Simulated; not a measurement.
Input file:

```
crystal:
  periodic: [false, false, false]
  atoms:
    - symbol: C
      position_ang: [-1.336555, -2.646501, 1.115042]
    - symbol: Al
      position_ang: [-1.823144, -1.619383, -0.416080]
    - symbol: Br
      position_ang: [-1.913775, -0.686114, 1.758103]
    - symbol: F
      position_ang: [-2.134851, -1.122589, -1.931487]
    - symbol: H
      position_ang: [-0.295564, -2.769038, 1.442336]
    - symbol: H
      position_ang: [-2.030770, -3.336080, 1.613385]
basis:
  gaussian:
    orbitals: def2-TZVPD
total_charge: 1
hamiltonian:
  xc: pbe0
output: {forces: true, orbitals: {seedname: orbitals}}
```

Run with:

```sh
dft run input.yaml --threads 2 --pin off --max-ram 4350MiB --events-out events.jsonl --progress --plain --runs-dir runs
```

Geometry: B3LYP-D3(BJ)/def2-SVP.

Computed with isolated molecule in a Gaussian basis; Kohn-Sham density functional theory, functional PBE0.

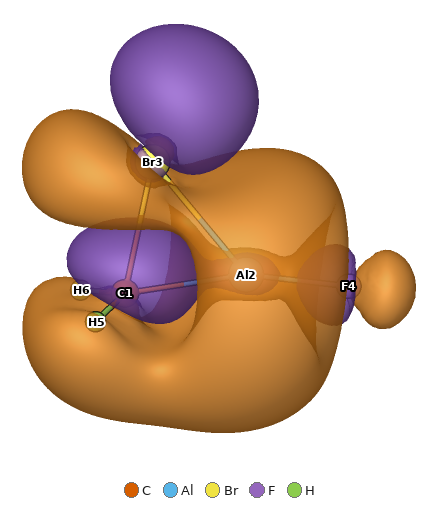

CH2AlBrF (charge +1). One frontier orbital at ±0.05 Å⁻³ᐟ² (orange and purple are the two phases), seen at a tilt.

> Which orbital is it: HOMO or LUMO?

The LUMO, at −7.97 eV. It lies mainly on Al2 (about 35 %), Br3 (about 30 %) and C1 (about 25 %).

Time and hardware: the run behind this (6 atoms in its input) took 3.6 s on 2 threads of Intel Xeon 6975P-C (Granite Rapids). The host was shared, so the time is rough. The program was a development build.
